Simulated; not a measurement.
# Slab bands of 1T-BiTeBr, 4 layers, part 2 of 3

Wanted: the bands of 1T-BiTeBr, 4 layers, and its levels against the vacuum.

Plane-wave DFT, PBE-D3(BJ), built-in PAW (the session's first sound run).

So far. Step 2 (Relaxation): The lattice constant a goes from 4.296 to 4.281 Å.

## 3. Bands and layer weights

This step: plane-wave DFT, PBE, built-in PAW.

Projections on the atoms tell how each level spreads over the atomic layers. In a slab this thin or layered, weight on the outer layers doesn't make a level a surface state.

The cell differs from the one that the last finished run ended in (c 75.393 → 40.194 Å).

Contents of input.yaml:

```yaml
crystal:
  lattice:
    - [4.2809167756, 0.0, 0.0]
    - [-2.1404583878, 3.7073826791, 0.0]
    - [0.0, 0.0, 40.1938841733]
  atoms:
    - { symbol: Br, position: [0.6666666667, 0.3333333333, 0.2114749588] }
    - { symbol: Bi, position: [0.0, 0.0, 0.257207367] }
    - { symbol: Te, position: [0.3333333333, 0.6666666667, 0.301055158] }
    - { symbol: Br, position: [0.6666666667, 0.3333333333, 0.3741017418] }
    - { symbol: Bi, position: [0.0, 0.0, 0.4199578238] }
    - { symbol: Te, position: [0.3333333333, 0.6666666667, 0.4636453021] }
    - { symbol: Br, position: [0.6666666667, 0.3333333333, 0.5364064899] }
    - { symbol: Bi, position: [0.0, 0.0, 0.5822482961] }
    - { symbol: Te, position: [0.3333333333, 0.6666666667, 0.6259334168] }
    - { symbol: Br, position: [0.6666666667, 0.3333333333, 0.69911892] }
    - { symbol: Bi, position: [0.0, 0.0, 0.7448017103] }
    - { symbol: Te, position: [0.3333333333, 0.6666666667, 0.7885250412] }
kpoints:
  mp_grid: { grid: [12, 12, 1] }
  band_path:
    path: [[0, 0, 0], [0.5, 0, 0], [0.33333333, 0.33333333, 0], [0, 0, 0]]
    npoints: 24
hamiltonian:
  xc: pbe
scf:
  occupations: { method: fermi_dirac, width: 0.05 }
  convergence: { dr2_threshold: 1.0e-09 }
efield:
  axis: 3
  dipole_correction: true
  ramp_position: 0.97
  ramp_width: 0.06
output:
  fatbands: true
  dos: { projected: true, e_range: [-8, 5] }
  write_potential: true
  write_density: true
  volumetric_format: npy
  elf: true
```

On the command line:

```bash
> dft run input.yaml --threads 4 --pin off --max-ram 12288MiB --backend cpu --events-out ev --progress --plain --runs-dir out
```

Numbers of over 12 decimals in the logs are rounded to 6 here.

The log of the run:

```text
[...]
Crystal: 12 atoms, lattice volume = 637.917 Å³
Basis set: ecut = 420 eV, 12393 PW (Γ)
Bands: 92, of which v1, the nominal top of the filled ones, is band 76 counted from 1 (75 counted from 0)
Symmetry: 6 space group operations
[...]
k-points: 19 of 144 (time reversal used)
[...]
SCF iter   1: F=—  HF=-88644.600602 eV  |F-HF|=—  |Δ(HF+E_count)|=         —  Δρ=1.66e-3  dr2=1.82e-1  ethr=1.77e-3  p=0.204 e·Å  D=5.80e-2 V/Å  ΔV_dip=-2.33 eV  dr2_dipole=5.77e-3  V_vac-E_F(+/−)=4.05/6.38 eV  ⟨swp⟩=10.2  Hψ=8460  notcnv=0  defer=28
efield: sawtooth ramp at fractional position 0.9700 (set: `efield.ramp_position`, or a place that a band, a saddle search or an elastic batch's reference lends), width 0.0600; the density the first Hamiltonian is built on has a dipole p = 0.204 e·Å; the dipole correction subtracts the counter field D = 5.80e-2 V/Å, which shifts the + side's vacuum level by -2.33 eV against the − side's; the planar-averaged density in the ramp window peaks in size at 1.1e-5 e/Å³
[...]
SCF iter   2: F=—  HF=-88644.593141 eV  |F-HF|=—  |Δ(HF+E_count)|=   7.46e-3  Δρ=1.62e-3  dr2=2.64e-1  ethr=1.20e-4  p=0.234 e·Å  D=6.64e-2 V/Å  ΔV_dip=-2.67 eV  dr2_dipole=7.73e-2  V_vac-E_F(+/−)=3.70/6.37 eV  ⟨swp⟩=2.9  Hψ=2609  notcnv=0  defer=123
[...]
SCF iter  16: F=-88644.578851 eV  HF=-88644.578851 eV  |F-HF|=1.46e-10  |Δ(HF+E_count)|=  1.16e-10  Δρ=1.48e-7  dr2=1.21e-10  ethr=1.00e-12  p=0.227 e·Å  D=6.43e-2 V/Å  ΔV_dip=-2.58 eV  dr2_dipole=1.44e-11  V_vac-E_F(+/−)=3.79/6.37 eV  ⟨swp⟩=11.7  Hψ=6600  notcnv=0
SCF 1 converged in 16 iterations: F = -88644.578851 eV  dr2 = 1.21e-10
[...]
NSCF: frozen V_eff on 73 k-points
efield: sawtooth ramp at fractional position 0.9700 (kept from the solve that this one continues, or follows in the run), width 0.0600; the density the first Hamiltonian is built on has a dipole p = 0.227 e·Å; the dipole correction subtracts the counter field D = 6.43e-2 V/Å, which shifts the + side's vacuum level by -2.58 eV against the − side's; the planar-averaged density in the ramp window peaks in size at 4.0e-6 e/Å³
[...]
SCF converged after 16 iterations
Free energy (F): -88644.578851 eV
[...]
Internal energy: -88644.573743 eV  (E = F + TS)
E sigma→0 (E₀):  -88644.576297 eV
Entropy (-TS):   -0.005108 eV (-0.426 meV/atom)
Fermi energy:    2.824973 eV
Dipole field:    D = 0.064262 V/Å  (p = 0.226547 e·Å, saw-weighted, corrected)
Work function:   Φ+ = 3.7866 eV   Φ− = 6.3696 eV
Levels:          The Fermi level and band energies are counted from a zero that moves with the ramp; work functions are not
[...]
--- Band table (eV; the first three rows and the last of 19) ---
  k-point 0: bands = [... 72 lower, 1.8923, 2.4550, 2.4550, 2.5429, 2.6783, 3.3035, 3.5126, 3.5126, ... 12 higher]
  k-point 1: bands = [... 72 lower, 1.9347, 2.2425, 2.3988, 2.6802, 2.9584, 3.4775, 3.6209, 3.6246, ... 12 higher]
  k-point 2: bands = [... 72 lower, 1.7964, 2.0623, 2.2699, 2.6585, 3.1224, 3.7771, 3.8805, 3.9914, ... 12 higher]
  k-point 18: bands = [... 72 lower, 1.4633, 1.5395, 1.7855, 2.2474, 3.7221, 4.5087, 4.6152, 4.8840, ... 12 higher]
```

Wall time 4.8 min (4 threads of Arm Neoverse V1, shared host); peak memory 3.2 GiB.

This step gave:

* energy at zero smearing: -88644.5763 eV
* work function, upper face: 3.787 eV
* work function, lower face: 6.370 eV
* dipole along the normal: 0.2265 e·Å
* step between the vacuum levels: -2.583 eV

The density of states has structure finer than the step of the table below, so its rows give means over 0.5 eV, whole bins alone (the curve runs from -8 to 2 eV). Peaks (eV: height): -3.60: 16.9, -3.31: 18.2, -3.05: 14.4, -2.75: 17.3, -2.59: 17.7, -2.27: 14.0, -2.14: 19.6.

The density of states by energy, zero at the Fermi level; means over each step:

```
energy (eV)  density of states (states/eV a cell)
       -6.5                                     0
       -6.0                                 0.174
       -5.5                                  2.42
       -5.0                                  4.79
       -4.5                                  8.05
       -4.0                                  9.30
       -3.5                                  11.7
       -3.0                                  11.3
       -2.5                                  13.5
       -2.0                                  11.9
       -1.5                                  8.79
       -1.0                                  8.32
       -0.5                                  4.37
        0.0                                 0.961
        0.5                                  2.13
        1.0                                  4.81
        1.5                                  8.34
```

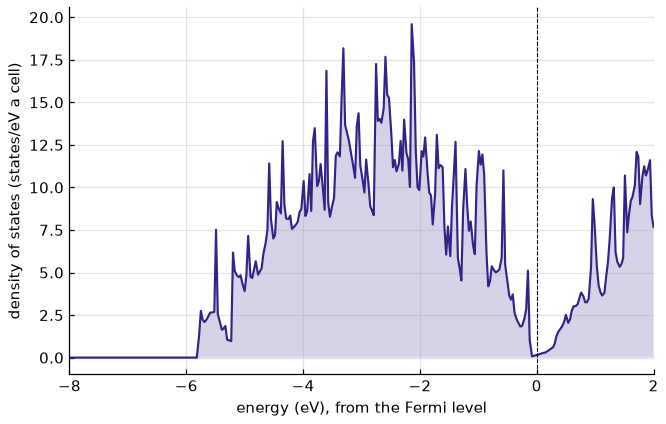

Density of states against energy.

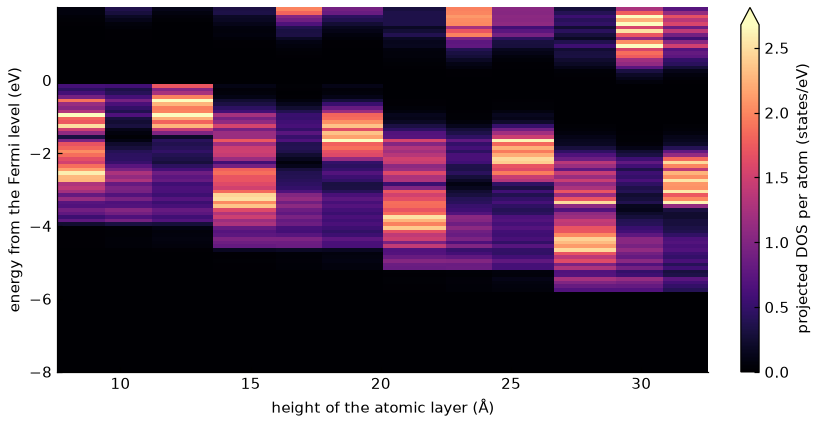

Projected DOS per atom over height of the atomic layer and energy from the Fermi level. Layers: Br Bi Te Br Bi Te Br Bi Te Br Bi Te from below.

Shares of the projected weight; 12 atomic layers. The electronic bands at the labelled points (eV, zero at the Fermi level):

```
point  band 73  band 74  band 75  band 76  band 77  band 78  band 79  band 80
    Γ    -0.93    -0.37    -0.37    -0.28    -0.15     0.48     0.69     0.69
    M    -1.54    -1.27    -0.92    -0.82     0.61     1.27     1.54     1.56
    K    -1.36    -1.29    -1.04    -0.58     0.90     1.68     1.79     2.06
    Γ    -0.93    -0.37    -0.37    -0.28    -0.15     0.48     0.69     0.69
```

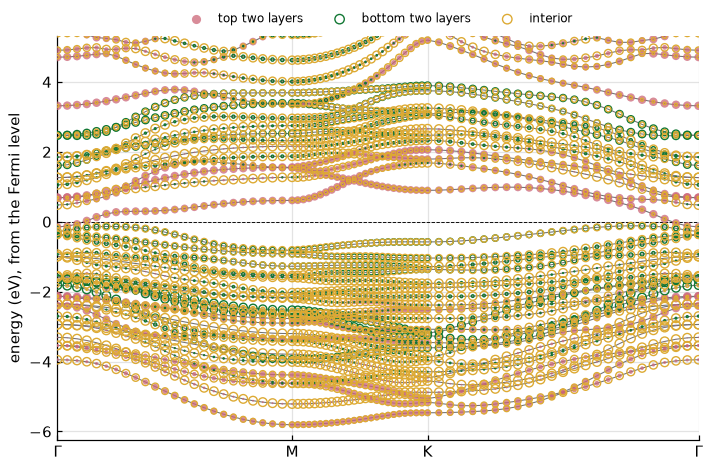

Electronic bands along the path; dots are coloured as in the legend, and their area grows with the weight.

Surface states, by row:

```
point  level (eV from the Fermi level)  share on the top two layers  share on the bottom two layers
    Γ                           -2.407                       0.8601                        0.001333
    Γ                           -2.132                        0.936                               0
    Γ                           -2.132                        0.936                               0
    Γ                           -1.816                     0.002197                          0.8686
    Γ                            -1.65                            0                           0.985
    Γ                            -1.65                            0                           0.985
    Γ                          -0.1467                       0.7496                         0.01155
    Γ                           0.6876                       0.9341                               0
    Γ                           0.6876                       0.9341                               0
    Γ                            1.607                      1.05e-6                          0.7129
    K                           0.8971                       0.7232                         3.88e-4
    K                             1.79                       0.7713                         2.26e-4
    M                            -2.64                      0.03094                          0.6514
    M                           -2.526                      1.16e-4                          0.8304
    M                           0.6099                       0.7871                         2.35e-4
    M                             1.54                       0.6965                        0.001088
    M                            1.558                       0.8609                         9.31e-6
```

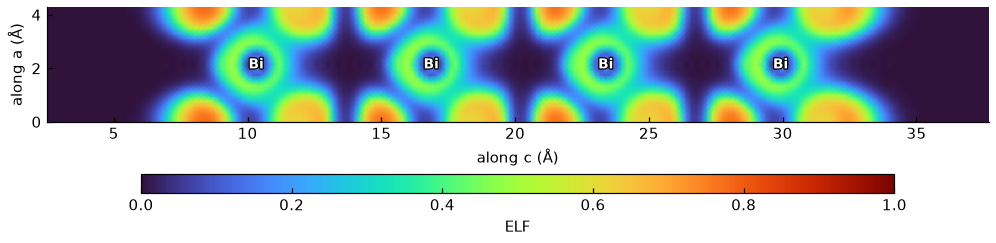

ELF in the ca plane at fractional y = 0.000, with atoms of Bi within 0.2 Å of it. It is the smooth field of the valence electrons, not physical close to the nuclei. The map starts off the cell's origin, so that atoms lie inside it. The far vacuum is left out of the map.

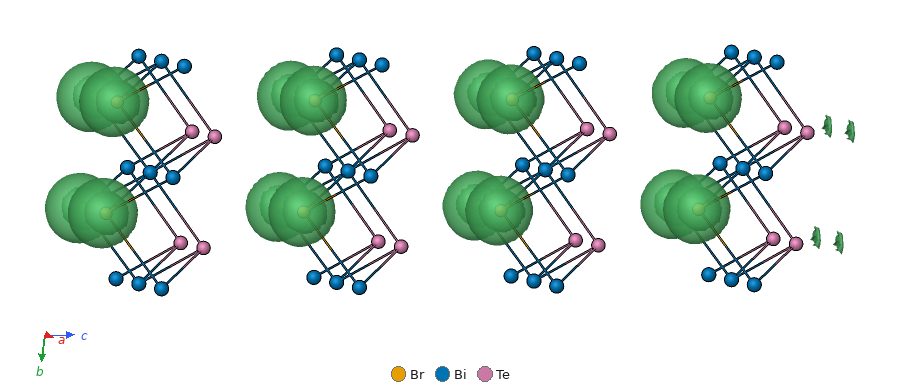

Surface of ELF = 0.81. 2×2×1 cells are drawn.

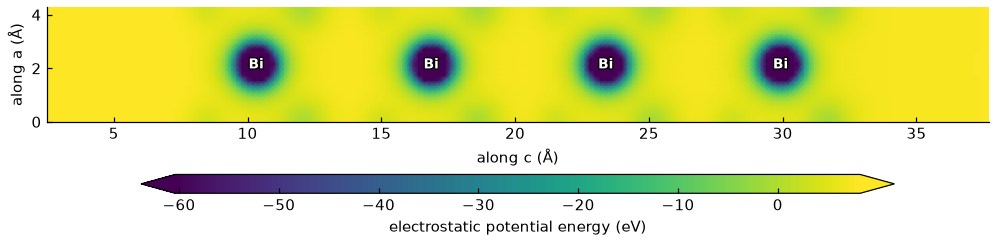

Electrostatic potential energy in the ca plane at fractional y = 0.000, with atoms of Bi within 0.2 Å of it. With pseudopotentials it is smooth inside the atoms' cores, unlike the true potential. The map starts off the cell's origin, so that atoms lie inside it. The far vacuum is left out of the map.

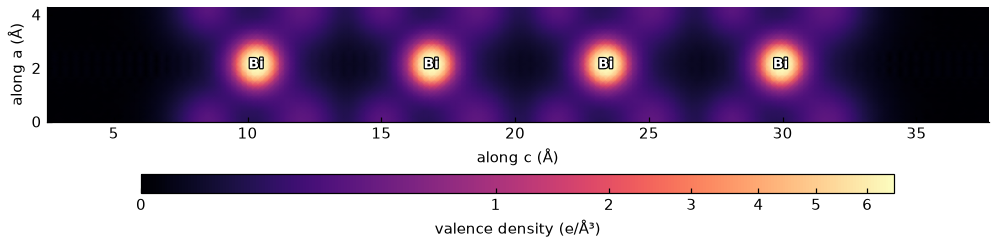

Valence density in the ca plane at fractional y = 0.000, with atoms of Bi within 0.2 Å of it. It is the smooth field of the valence electrons, not physical close to the nuclei. The map starts off the cell's origin, so that atoms lie inside it. The colour scale is stretched toward low values. The far vacuum is left out of the map.

The work function of the upper face is 3.79 eV.

## 4. With spin-orbit coupling

This step: plane-wave DFT, PBE, fully relativistic PAW with spin-orbit coupling.

Heavy atoms split their bands by spin-orbit coupling, so the bands are run again with fully relativistic files.

input.yaml, the sections that differ from step 3:

```yaml
hamiltonian:
  xc: pbe
  pseudopotentials: { kind: paw_fr }
magnetization:
  noncollinear: true
  spin_orbit: true
scf:
  occupations: { method: fermi_dirac, width: 0.05 }
  convergence: { dr2_threshold: 1.0e-08 }
output:
  fatbands: true
  write_potential: true
  write_density: true
  volumetric_format: npy
kpoints:
  mp_grid: { grid: [12, 12, 1] }
  band_path:
    path: [[0, 0, 0], [0.5, 0, 0], [0.33333333, 0.33333333, 0], [0, 0, 0]]
    npoints: 14
# crystal, efield: as in step 3
```

The log of the run:

```text
[...]
non-collinear run that drives no moment, with spin-orbit: no starting moment large enough to seed its density (crystal.atoms[].spin), no starting occupations that ask for one, no magnetisation constraint and no magnetic field, so the semilocal B_xc is pinned to zero
Crystal: 12 atoms, lattice volume = 637.917 Å³
Basis set: ecut = 420 eV, 12393 PW (Γ)
Bands: 184, of which v1, the nominal top of the filled ones, is band 152 counted from 1 (151 counted from 0)
Symmetry: 6 space group operations + 6 with time reversal
[...]
k-points: 19 of 144 (time reversal used)
Projection manifold: j_resolved (fully-relativistic pseudo-atomic orbitals)
[...]
SCF iter   1: F=—  HF=-88824.598861 eV  |F-HF|=—  |Δ(HF+E_count)|=         —  Δρ=1.60e-2  dr2=4.32e0  dr2_m=0.00e0 (ungated)  ethr=2.88e-3  |M|=0.00e0 ∫|m|=0.00e0 μB  |m|>n=0.0e0 m-floor=0.0e0 τ_xc=0.0e0  β_m=0.30  p=-0.000 e·Å  D=-1.36e-7 V/Å  ΔV_dip=0.00 eV  dr2_dipole=7.44e-1  V_vac-E_F(+/−)=5.26/5.26 eV  ⟨swp⟩=6.9  Hψ=20948  notcnv=0  defer=11
[...]
spin=Noncollinear: Resta preconditioning applied to the charge; magnetization (m_x, m_y, m_z) channels mix plain (no charge-response kernel on spin).
SCF iter   2: F=—  HF=-88823.979521 eV  |F-HF|=—  |Δ(HF+E_count)|=   6.19e-1  Δρ=1.01e-2  dr2=1.47e1  dr2_m=0.00e0 (ungated)  ethr=2.84e-3  |M|=0.00e0 ∫|m|=0.00e0 μB  |m|>n=0.0e0 m-floor=0.0e0 τ_xc=0.0e0  β_m=0.23  p=0.246 e·Å  D=6.97e-2 V/Å  ΔV_dip=-2.80 eV  dr2_dipole=1.49e1  V_vac-E_F(+/−)=3.86/6.66 eV  ⟨swp⟩=2.6  Hψ=5955  notcnv=0  defer=242  recentre
[...]
spin=Noncollinear: LDOS preconditioning applied to the charge; magnetization (m_x, m_y, m_z) channels mix plain (no charge-response kernel on spin).
SCF iter   3: F=—  HF=-88824.004051 eV  |F-HF|=—  |Δ(HF+E_count)|=   2.45e-2  Δρ=1.12e-2  dr2=2.12e0  dr2_m=0.00e0 (ungated)  ethr=2.84e-3  |M|=0.00e0 ∫|m|=0.00e0 μB  |m|>n=0.0e0 m-floor=0.0e0 τ_xc=0.0e0  β_m=0.41  p=0.038 e·Å  D=1.09e-2 V/Å  ΔV_dip=-0.44 eV  dr2_dipole=7.03e-1  V_vac-E_F(+/−)=5.10/5.54 eV  ⟨swp⟩=1.4  Hψ=4062  notcnv=0  defer=235
[...]
SCF iter  16: F=-88823.579822 eV  HF=-88823.579822 eV  |F-HF|=1.18e-9  |Δ(HF+E_count)|=  5.53e-10  Δρ=4.64e-7  dr2=9.59e-10  dr2_m=0.00e0 (ungated)  ethr=6.58e-12  |M|=0.00e0 ∫|m|=0.00e0 μB  |m|>n=0.0e0 m-floor=0.0e0 τ_xc=0.0e0  p=0.181 e·Å  D=5.12e-2 V/Å  ΔV_dip=-2.06 eV  dr2_dipole=3.31e-11  V_vac-E_F(+/−)=4.29/6.35 eV  ⟨swp⟩=17.3  Hψ=16220  notcnv=0
SCF 1 converged in 16 iterations: F = -88823.579822 eV  dr2 = 9.59e-10
[...]
SCF converged after 16 iterations
Magnetization: |M| = 0.0000 μB,  M = (+0.0000, +0.0000, +0.0000) μB
Absolute magnetization: 0.0000 μB (∫|m|)
  site 0: m = (+0.0000, +0.0000, +0.0000) μB, |m| = 0.0000 μB  (R = 1.27 Å)
  site 1: m = (+0.0000, +0.0000, +0.0000) μB, |m| = 0.0000 μB  (R = 1.25 Å)
  site 2: m = (+0.0000, +0.0000, +0.0000) μB, |m| = 0.0000 μB  (R = 1.25 Å)
  site 3: m = (+0.0000, +0.0000, +0.0000) μB, |m| = 0.0000 μB  (R = 1.27 Å)
  site 4: m = (+0.0000, +0.0000, +0.0000) μB, |m| = 0.0000 μB  (R = 1.25 Å)
  site 5: m = (+0.0000, +0.0000, +0.0000) μB, |m| = 0.0000 μB  (R = 1.25 Å)
  site 6: m = (+0.0000, +0.0000, +0.0000) μB, |m| = 0.0000 μB  (R = 1.27 Å)
  site 7: m = (+0.0000, +0.0000, +0.0000) μB, |m| = 0.0000 μB  (R = 1.25 Å)
  site 8: m = (+0.0000, +0.0000, +0.0000) μB, |m| = 0.0000 μB  (R = 1.25 Å)
  site 9: m = (+0.0000, +0.0000, +0.0000) μB, |m| = 0.0000 μB  (R = 1.27 Å)
  site 10: m = (+0.0000, +0.0000, +0.0000) μB, |m| = 0.0000 μB  (R = 1.25 Å)
  site 11: m = (+0.0000, +0.0000, +0.0000) μB, |m| = 0.0000 μB  (R = 1.25 Å)
Free energy (F): -88823.579822 eV
[...]
Internal energy: -88823.570773 eV  (E = F + TS)
E sigma→0 (E₀):  -88823.575297 eV
Entropy (-TS):   -0.009048 eV (-0.754 meV/atom)
Fermi energy:    2.568740 eV
Dipole field:    D = 0.051224 V/Å  (p = 0.180583 e·Å, saw-weighted, corrected)
Work function:   Φ+ = 4.2906 eV   Φ− = 6.3495 eV
[...]
--- Band table (eV; the first three rows and the last of 19) ---
  k-point 0: bands = [... 148 lower, 2.3265, 2.3265, 2.4394, 2.4394, 2.4507, 2.4507, 2.7092, 2.7092, ... 28 higher]
  k-point 1: bands = [... 148 lower, 2.1757, 2.2297, 2.4910, 2.4988, 2.5648, 2.6644, 2.8963, 3.0054, ... 28 higher]
  k-point 2: bands = [... 148 lower, 2.0059, 2.0284, 2.4207, 2.4557, 2.8034, 2.9621, 3.2305, 3.3867, ... 28 higher]
  k-point 18: bands = [... 148 lower, 1.4790, 1.4843, 1.9316, 2.0019, 3.3900, 3.9609, 4.1076, 4.3283, ... 28 higher]
```

It took 32 min on 4 threads; peak memory 9.2 GiB; 2.1 h of CPU time.

This step gave:

```
energy at zero smearing        : -88823.5753 eV
work function, upper face      : 4.291 eV
work function, lower face      : 6.349 eV
dipole along the normal        : 0.1806 e·Å
step between the vacuum levels : -2.059 eV
```

Shares of the projected weight; 12 atomic layers. The electronic bands at the labelled points (eV, zero at the Fermi level):

```
point  band 149  band 150  band 151  band 152  band 153  band 154  band 155  band 156
    Γ     -0.24     -0.24     -0.13     -0.13     -0.12     -0.12      0.14      0.14
    M     -1.06     -1.06     -0.67     -0.67      0.79      0.79      1.20      1.20
    K     -1.09     -1.08     -0.64     -0.57      0.82      1.39      1.54      1.76
    Γ     -0.24     -0.24     -0.13     -0.13     -0.12     -0.12      0.14      0.14
```

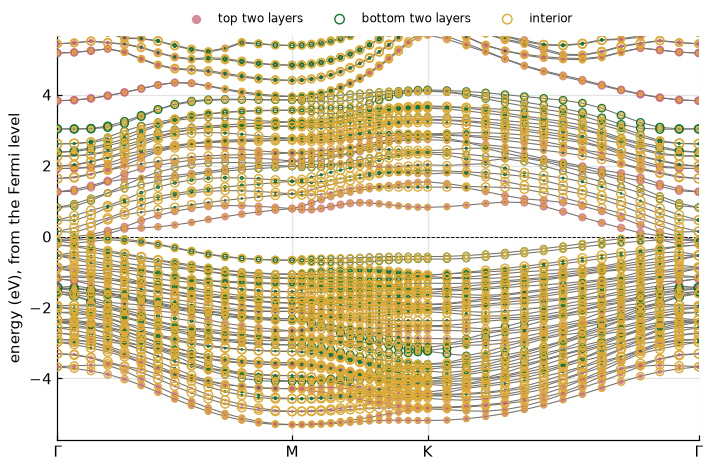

Electronic bands along the path; dots are coloured as in the legend, and their area grows with the weight.

Surface states, by row:

```
point  level (eV from the Fermi level)  share on the top two layers  share on the bottom two layers
    Γ                           -1.551                      2.04e-4                          0.7224
    Γ                           -1.551                      2.04e-4                          0.7224
    Γ                           -1.468                       0.9078                         3.56e-5
    Γ                           -1.468                       0.9078                         3.56e-5
    Γ                           -1.445                            0                          0.9922
    Γ                           -1.445                            0                          0.9922
    Γ                            -1.19                       0.9632                               0
    Γ                            -1.19                       0.9632                               0
    Γ                          -0.2422                        0.627                         0.02318
    Γ                          -0.2422                        0.627                         0.02318
    Γ                             1.26                       0.8675                         2.61e-5
    Γ                             1.26                       0.8675                         2.61e-5
    Γ                            1.914                       0.9144                         2.09e-6
    Γ                            1.914                       0.9144                         2.09e-6
    K                           0.8213                       0.6542                        0.001863
    K                            1.539                       0.6986                        0.001074
    M                           -2.318                      0.02887                          0.6258
    M                           -2.318                      0.02887                          0.6258
    M                           0.7864                       0.7682                         4.24e-4
    M                           0.7864                       0.7682                         4.24e-4
```

The work function of the upper face is 4.29 eV.

[end of part 2 of 3]

[Logs are printed without paths, hosts, clocks, repeated set-up lines and the standing remarks that a program may print on its own settings, such as how far it seeks lower states.]

[Hosts, paths, dates, database ids (printed as entryN), source tags and the programs' standing remarks are cut or masked in the printed files.]

[Maps of the electrostatic potential energy from the program leave out the sawtooth potential of an applied field or a dipole correction, so their vacuum need not be flat; planar profiles and work functions include it.]
